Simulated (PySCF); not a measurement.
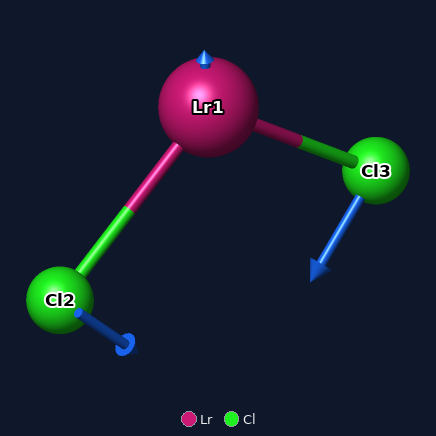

The arrows show one normal mode. Charge +1, singlet. Harmonic vibrations computed with RKS-based B3LYP, Lr Stuttgart RSC 1997 with ECP60, Cl def2-SVP; scalar-relativistic core potentials; density fitting (PySCF 2.14.0) at a stationary point of the same level.

> What kind of motion is it?

Mostly Cl–Lr–Cl bending.

> Estimate its harmonic wavenumber.

95 cm⁻¹, symmetry a1 in C2v, infrared intensity 2.3 km/mol; it is mode 1 of 3 counted from the lowest.

The search tried a few shapes and spins; others may lie lower.

Run time: the PySCF run behind this (3 atoms in its input) took 36 s on 4 threads (processor not recorded).
